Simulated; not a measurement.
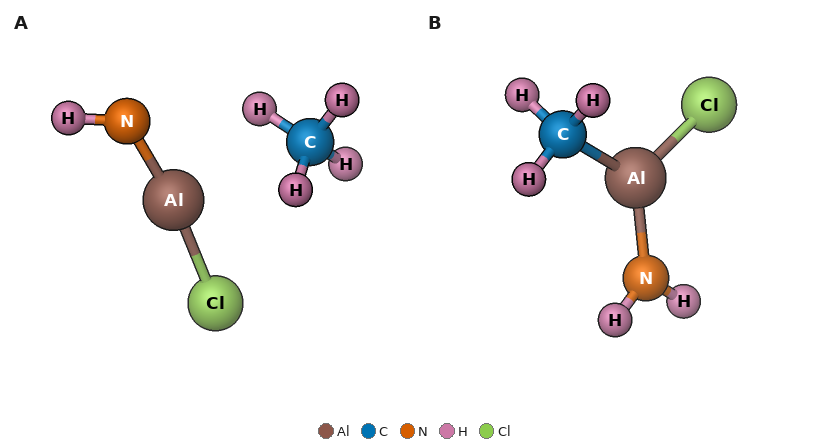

2 stationary structures of one formula. Geometries: PBE0-D4/def2-TZVP. Electronic energies: CCSD(T)/CBS (MP2 limit from def2-TZVPP and def2-QZVPP plus CCSD(T) − MP2), without zero-point energy. Each is one conformer, not always the lowest.

**Which is lowest in energy, and by how much?**

B is lowest (a minimum); A lies 284.3 kJ/mol above it (a minimum).

Give E(B) − E(A) in kJ/mol at these levels too: PBE0-D4/def2-TZVP; B3LYP-D4/6-31G; PBE0-D4/def2-TZVPP; RHF-CCSD(T) (frozen core)/def2-SVP; RHF-CCSD(T) (frozen core)/def2-TZVPP; r2SCAN0-D4/def2-TZVPP; ωB97M-V/def2-TZVPP; r2SCAN-D4/def2-TZVPP.

```
                               level  E(B) − E(A) (kJ/mol)
                   PBE0-D4/def2-TZVP                −290.4
                      B3LYP-D4/6-31G                −313.4
                  PBE0-D4/def2-TZVPP                −291.1
  RHF-CCSD(T) (frozen core)/def2-SVP                −289.8
RHF-CCSD(T) (frozen core)/def2-TZVPP                −284.0
               r2SCAN0-D4/def2-TZVPP                −300.2
                  ωB97M-V/def2-TZVPP                −293.5
                r2SCAN-D4/def2-TZVPP                −281.6
```

Time and hardware: 16 of the runs behind this (inputs of 9 atoms) took 0.55 to 67 s of wall time each (median 2.9 s), on 4 threads of Arm Neoverse V2. For example: B3LYP-D4/6-31G (2 runs), 0.55 s each; PBE0-D4/def2-TZVP vibrational analysis (2 runs), 67 s each. This isn't a like-for-like benchmark. The hosts were shared with other jobs. The program was a development build.
